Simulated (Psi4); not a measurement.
# Run report: BClF$_{2}$, excited-state calculation

System: BClF$_{2}$, SMILES FB(F)Cl.
Method: TDDFT (wB97X)/def2-TZVPD, RKS (Psi4 1.11).

The geometry comes from this level: PBE0-D4/def2-TZVP.

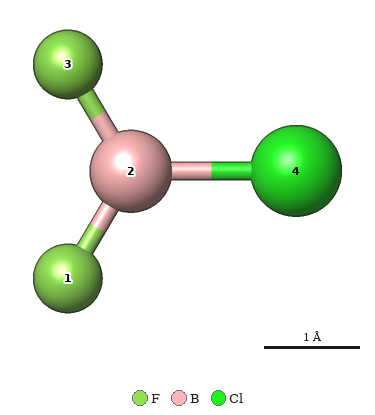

Fig. 1: The structure as given in the input (ball-and-stick view, seen on its broad side; atoms are numbered from 1 in the order of the input). Bond lengths as drawn: B–Cl 1.74 Å and B–F 1.31 Å.

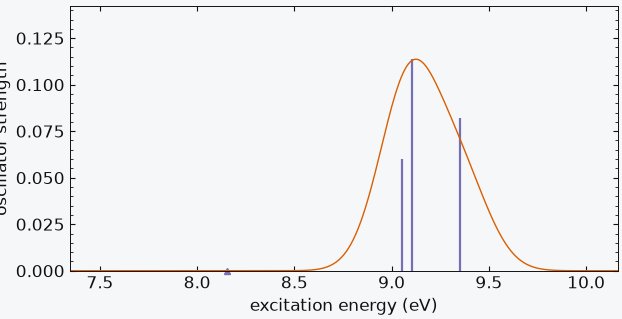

Fig. 2: Computed excitations as sticks (degenerate states added up, dark ones marked on the axis), with a Gaussian envelope of 0.35 eV full width at half maximum, scaled to the tallest. Of the 4 states the lowest lies at 8.16 eV (f = 0.000); the strongest line is at 9.11 eV, or 136 nm (f = 0.114).

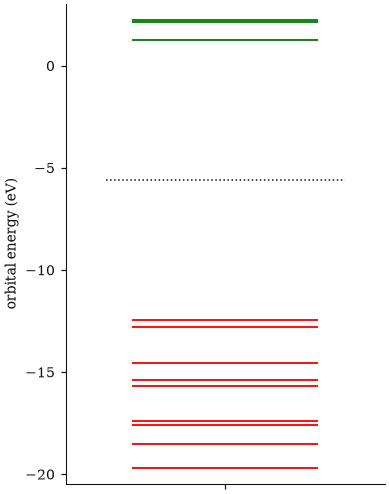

Fig. 3: Orbital energies near the frontier; the dotted line parts filled from empty levels, and levels within 0.02 eV of each other stand side by side. Highest filled −12.43 eV, lowest empty 1.27 eV, 13.70 eV apart.

The input and output of the run follow.

## Input (job.in)
```python
memory 1.6 GB

molecule system {
  0 1
  F     -0.173700    -1.254300    -0.546300
  B     -0.067100    -0.041300    -0.062000
  F     -1.011600     0.830100    -0.317700
  Cl     1.307900     0.405300     0.905700
  symmetry c1
}

set {
  basis                def2-TZVPD
  puream               true
  scf_type             df
  dft_radial_points    50
  dft_spherical_points 194
  save_jk              true
}

from psi4.driver.procrouting.response.scf_response import tdscf_excitations
e, wfn = energy('wb97x', return_wfn=True)
states = tdscf_excitations(wfn, states=4, tda=False)
```

Launched with:
```bash
psi4 job.in job.out -n 1
```

## Output
```
Psi4 1.11 release

   => Loading Basis Set <=

    Name: DEF2-TZVPD
    Role: ORBITAL
    Keyword: BASIS

         ---------------------------------------------------------
                                   SCF
                              RKS Reference
                        1 Threads,   1525 MiB Core
         ---------------------------------------------------------

  ==> Geometry <==

    Molecular point group: c1
    Full point group: C1

    Geometry (in Angstrom), charge = 0, multiplicity = 1:

       Center              X                  Y                   Z               Mass
    ------------   -----------------  -----------------  -----------------  -----------------
         F           -0.441377764839    -1.321689954871    -0.719852828738    18.998403162730
         B           -0.334777764839    -0.108689954871    -0.235552828738    11.009305360000
         F           -1.279277764839     0.762710045129    -0.491252828738    18.998403162730
         CL           1.040222235161     0.337910045129     0.732147171262    34.968852682000

  Running in c1 symmetry.

  Rotational constants: A =      0.34803  B =      0.15670  C =      0.10805 [cm^-1]
  Rotational constants: A =  10433.74377  B =   4697.87926  C =   3239.33978 [MHz]
  Nuclear repulsion =  142.136300753478139

  Charge       = 0
  Multiplicity = 1
  Electrons    = 40
  Nalpha       = 20
  Nbeta        = 20

  ==> Algorithm <==

  SCF Algorithm Type is DF.
  DIIS enabled.
  MOM disabled.
  Fractional occupation disabled.
  Guess Type is SAD.
  Energy threshold   = 1.00e-06
  Density threshold  = 1.00e-06
  Integral threshold = 1.00e-12

  ==> Primary Basis <==

  Basis Set: DEF2-TZVPD
    Blend: DEF2-TZVPD
    Number of shells: 57
    Number of basis functions: 163
    Number of Cartesian functions: 187
    Spherical Harmonics?: true
    Max angular momentum: 3

  ==> DFT Potential <==

   => LibXC <=

    Version 7.1.2

   => Composite Functional: WB97X <=

    wB97X Hyb-GGA Exchange-Correlation Functional

    Deriv               =              1
    GGA                 =           TRUE
    Meta                =          FALSE

    Exchange Hybrid     =           TRUE
    MP2 Hybrid          =          FALSE

   => Exchange-Correlation Functionals <=

    1.0000   wB97X range-separated functional

   => Exact (HF) Exchange <=

    0.8423            HF,LR [omega = 0.3000]
    0.1577               HF

   => LibXC Density Thresholds  <==

    XC_HYB_GGA_XC_WB97X:  1.00E-14

   => Molecular Quadrature <=

    Radial Scheme          =       TREUTLER
    Pruning Scheme         =           NONE
    Nuclear Scheme         =       TREUTLER

    Blocking Scheme        =         OCTREE
    BS radius alpha        =              1
    Pruning alpha          =              1
    Radial Points          =             50
    Spherical Points       =            194
    Total Points           =          38350
    Total Blocks           =            345
    Max Points             =            256
    Max Functions          =            158
    Weights Tolerance      =       1.00E-15

   => Loading Basis Set <=

    Name: (DEF2-TZVPD AUX)
    Role: JKFIT
    Keyword: DF_BASIS_SCF

  ==> Integral Setup <==

  DFHelper Memory: AOs need 0.214 GiB; user supplied 0.969 GiB.
  SCF_SUBTYPE=INCORE selected. In-core MEM_DF algorithm will be used.
  Using in-core AOs.

  ==> MemDFJK: Density-Fitted J/K Matrices <==

    J tasked:                   Yes
    K tasked:                   Yes
    wK tasked:                  Yes
    Omega:                3.000E-01
    Memory [MiB]:               991
    Algorithm:                 Core
    Schwarz Cutoff:           1E-12
    Mask sparsity (%):       2.0927
    Fitting Condition:        1E-10

   => Auxiliary Basis Set <=

  Basis Set: (DEF2-TZVPD AUX)
    Blend: DEF2-UNIVERSAL-JKFIT
    Number of shells: 113
    Number of basis functions: 357
    Number of Cartesian functions: 430
    Spherical Harmonics?: true
    Max angular momentum: 4

  Cached 100.0% of DFT collocation blocks in 0.149 [GiB].

  Minimum eigenvalue in the overlap matrix is 2.3498676950E-04.
  Reciprocal condition number of the overlap matrix is 2.8626244406E-05.
    Using symmetric orthogonalization.

  ==> Pre-Iterations <==

  SCF Guess: Superposition of Atomic Densities via on-the-fly atomic UHF (no occupation information).

   -------------------------
    Irrep   Nso     Nmo
   -------------------------
     A        163     163
   -------------------------
    Total     163     163
   -------------------------

  ==> Iterations <==

                           Total Energy        Delta E     RMS |[F,P]|

   @DF-RKS iter SAD:  -684.36885810921626   -6.84369e+02   0.00000e+00
   @DF-RKS iter   1:  -684.88094360726598   -5.12085e-01   3.37518e-03 ADIIS/DIIS
   @DF-RKS iter   2:  -684.88286216574579   -1.91856e-03   3.45286e-03 ADIIS/DIIS
   @DF-RKS iter   3:  -684.96057335930448   -7.77112e-02   2.48539e-04 ADIIS/DIIS
   @DF-RKS iter   4:  -684.96102820008525   -4.54841e-04   5.55179e-05 DIIS
   @DF-RKS iter   5:  -684.96107534413898   -4.71441e-05   1.08685e-05 DIIS
   @DF-RKS iter   6:  -684.96107799396088   -2.64982e-06   4.55294e-06 DIIS
   @DF-RKS iter   7:  -684.96107844603932   -4.52078e-07   8.76805e-07 DIIS
  Energy and wave function converged.

  ==> Post-Iterations <==

   Electrons on quadrature grid:
      Ntotal   =   40.0000173439 ; deviation = 1.734e-05

    Orbital Energies [Eh]
    ---------------------

    Doubly Occupied:

       1A   -101.520441     2A    -24.781517     3A    -24.781456
       4A     -9.572183     5A     -7.331096     6A     -7.325785
       7A     -7.324237     8A     -7.003476     9A     -1.393509
      10A     -1.364203    11A     -0.995459    12A     -0.723283
      13A     -0.681162    14A     -0.646572    15A     -0.638970
      16A     -0.576822    17A     -0.564655    18A     -0.533999
      19A     -0.469911    20A     -0.456859

    Virtual:

      21A      0.046823    22A      0.078011    23A      0.082319
      24A      0.091456    25A      0.091679    26A      0.132993
      27A      0.134927    28A      0.145813    29A      0.164174
      30A      0.173394    31A      0.188963    32A      0.207802
      33A      0.222853    34A      0.225435    35A      0.233218
      36A      0.252258    37A      0.253543    38A      0.256209
      39A      0.289435    40A      0.297780    41A      0.302685
      42A      0.309568    43A      0.333910    44A      0.352042
      45A      0.365135    46A      0.393251    47A      0.408765
      48A      0.428408    49A      0.451783    50A      0.467430
      51A      0.499744    52A      0.583345    53A      0.613743
      54A      0.622269    55A      0.639995    56A      0.646172
      57A      0.673488    58A      0.682520    59A      0.683828
      60A      0.704756    61A      0.707762    62A      0.715720
      63A      0.715746    64A      0.717311    65A      0.727595
      66A      0.734498    67A      0.763820    68A      0.804384
      69A      0.812056    70A      0.827316    71A      0.916187
      72A      0.917018    73A      1.023174    74A      1.049172
      75A      1.063661    76A      1.069175    77A      1.119464
      78A      1.138450    79A      1.153639    80A      1.188926
      81A      1.288652    82A      1.315295    83A      1.352616
      84A      1.386244    85A      1.411638    86A      1.623650
      87A      1.627235    88A      1.783390    89A      1.834270
      90A      1.924882    91A      1.945877    92A      1.960336
      93A      1.992436    94A      2.014386    95A      2.032914
      96A      2.066743    97A      2.068406    98A      2.081579
      99A      2.100224   100A      2.128684   101A      2.155248
     102A      2.179660   103A      2.201872   104A      2.221879
     105A      2.249432   106A      2.274848   107A      2.409122
     108A      2.459604   109A      2.542828   110A      2.569590
     111A      2.583378   112A      2.610678   113A      2.646181
     114A      2.699565   115A      2.889710   116A      2.947479
     117A      2.967103   118A      3.011870   119A      3.059105
     120A      3.075507   121A      3.104624   122A      3.126124
     123A      3.294830   124A      3.580426   125A      3.584435
     126A      3.745538   127A      3.751383   128A      4.099872
     129A      4.167970   130A      4.395606   131A      4.893166
     132A      4.895363   133A      6.920074   134A      6.930018
     135A      6.941427   136A      6.952337   137A      6.979049
     138A      7.059773   139A      7.124940   140A      7.135289
     141A      7.167228   142A      7.204773   143A      7.211611
     144A      7.309487   145A      7.445375   146A      7.586488
     147A      8.526871   148A      8.568960   149A      8.606682
     150A      8.609093   151A      8.821589   152A      8.893043
     153A      8.982243   154A      8.993468   155A      9.100187
     156A      9.171535   157A     10.919780   158A     11.050373
     159A     11.465665   160A     15.479914   161A     25.635463
     162A     57.629750   163A     57.659366

    Final Occupation by Irrep:
              A
    DOCC [    20 ]
    NA   [    20 ]
    NB   [    20 ]

  @DF-RKS Final Energy:  -684.96107844603932

   => Energetics <=

    Nuclear Repulsion Energy =            142.1363007534781389
    One-Electron Energy =               -1229.9023780804286616
    Two-Electron Energy =                 442.5384366238257030
    DFT Exchange-Correlation Energy =     -39.7334377429143970
    Empirical Dispersion Energy =           0.0000000000000000
    VV10 Nonlocal Energy =                  0.0000000000000000
    Total Energy =                       -684.9610784460393234

Computation Completed

Properties will be evaluated at   0.000000,   0.000000,   0.000000 [a0]

Properties computed using the SCF density matrix

 Multipole Moments:

 ------------------------------------------------------------------------------------
     Multipole            Electronic (a.u.)      Nuclear  (a.u.)        Total (a.u.)
 ------------------------------------------------------------------------------------

 L = 1.  Multiply by 2.5417464519 to convert [e a0] to [Debye]
 Dipole X            :         -0.9178856            0.9901965            0.0723108
 Dipole Y            :         -0.2978321            0.3216348            0.0238027
 Dipole Z            :         -0.6458152            0.6969061            0.0510909
 Magnitude           :                                                    0.0916826

 ------------------------------------------------------------------------------------

	total time  =          3 seconds =       0.05 minutes

******************************************************************************************
**********                               WARNING                                **********
**********       The names of excited state variables changed between 1.5       **********
**********     and 1.6. For a quick solution, remove the symmetry specifier     **********
**********   from the variable name. For full details, see 'Notes on Psivars'   **********
**********                        in the documentation.                         **********
******************************************************************************************

         ---------------------------------------------------------
                         TDSCF excitation energies
         ---------------------------------------------------------

  ==> Options <==

     Residual threshold  : 1.0000e-04
     Initial guess       : denominators
     Reference           : RHF
     Solver type         : RPA (Hamiltonian)

  ==> Requested Excitations <==

      4 singlet states with A symmetry

  ==> Seeking the lowest 4 singlet states with A symmetry

                        Generalized Hamiltonian Solver

  ==> Options <==

    Max number of iterations        = 60
    Eigenvector tolerance           = 1.0000e-04
    Max number of expansion vectors = 800

  => Iterations <=
                              Max[D[value]]     Max[|R|]   # vectors
  HamiltonianSolver iter   1:   3.65368e-01  3.04528e-01     16
  HamiltonianSolver iter   2:   2.62472e-02  1.08979e-01     24
  HamiltonianSolver iter   3:   1.79698e-03  3.80590e-02     32
  HamiltonianSolver iter   4:   6.37011e-04  1.27866e-02     40
  HamiltonianSolver iter   5:   4.55785e-05  4.43615e-03     48
  HamiltonianSolver iter   6:   3.60952e-06  1.37290e-03     56
  HamiltonianSolver iter   7:   2.48766e-07  4.49781e-04     64
  HamiltonianSolver iter   8:   3.92183e-08  2.33577e-04     70
  HamiltonianSolver iter   9:   1.67048e-08  1.58951e-04     74
  HamiltonianSolver iter  10:   2.88648e-09  9.47320e-05     76      Converged

******************************************************************************************
**********                               WARNING                                **********
**********  Length-gauge rotatory strengths are **NOT** gauge-origin invariant  **********
******************************************************************************************

                                    Excitation Energy         Total Energy        Oscillator Strength             Rotatory Strength
     #   Sym: GS->ES (Trans)        au              eV              au          au (length)    au (velocity)    au (length)    au (velocity)
    ---- -------------------- --------------- --------------- --------------- --------------- --------------- --------------- ---------------
     1        A->A (1 A)       0.29973         8.15615        -684.66135       0.0000          0.0000          0.0000          0.0000
     2        A->A (1 A)       0.33276         9.05477        -684.62832       0.0598          0.0585         -0.0000         -0.0000
     3        A->A (1 A)       0.33469         9.10744        -684.62639       0.1136          0.1147          0.0000          0.0000
     4        A->A (1 A)       0.34371         9.35283        -684.61737       0.0819          0.0810         -0.0000         -0.0000

Contributing excitations and de-excitations
Only contributions with abs(coeff) > 1.00e-01 will be printed:

Excited State    1 (1 A):   0.29973 au   152.01 nm f = 0.0000
  Sums of squares: Xssq =  1.000284e+00; Yssq =  2.838444e-04; Xssq - Yssq =  1.000000e+00
     20a  ->  22a    -0.990485 (98.106%)

Excited State    2 (1 A):   0.33276 au   136.93 nm f = 0.0598
  Sums of squares: Xssq =  1.000462e+00; Yssq =  4.619491e-04; Xssq - Yssq =  1.000000e+00
     20a  ->  21a    -0.906732 (82.216%)
     20a  ->  28a    -0.314335 ( 9.881%)
     20a  ->  29a    -0.192952 ( 3.723%)

Excited State    3 (1 A):   0.33469 au   136.14 nm f = 0.1136
  Sums of squares: Xssq =  1.003165e+00; Yssq =  3.165496e-03; Xssq - Yssq =  1.000000e+00
     18a  ->  28a    -0.109427 ( 1.197%)
     19a  ->  22a     0.957969 (91.771%)
     19a  ->  24a    -0.109690 ( 1.203%)

Excited State    4 (1 A):   0.34371 au   132.56 nm f = 0.0819
  Sums of squares: Xssq =  1.000328e+00; Yssq =  3.282766e-04; Xssq - Yssq =  1.000000e+00
     19a  ->  21a     0.894855 (80.076%)
     19a  ->  28a     0.367540 (13.509%)
     19a  ->  29a     0.179083 ( 3.207%)

******************************************************************************************
**********                               WARNING                                **********
**********       The names of excited state variables changed between 1.5       **********
**********     and 1.6. For a quick solution, remove the symmetry specifier     **********
**********   from the variable name. For full details, see 'Notes on Psivars'   **********
**********                        in the documentation.                         **********
******************************************************************************************

    Psi4 run time: 0:00:20.86
```

## Summary

```tsv
quantity	value
outcome	converged
total energy	−684.961078 hartree
basis functions	163
HOMO	−12.43 eV
LUMO	1.27 eV
dipole moment	0.23 D
lowest excitation	8.16 eV
hardware	1 thread of Intel Xeon (Sapphire Rapids), 16 GiB of memory available, shared host
wall time	22 s
peak memory	0.59 GiB
```
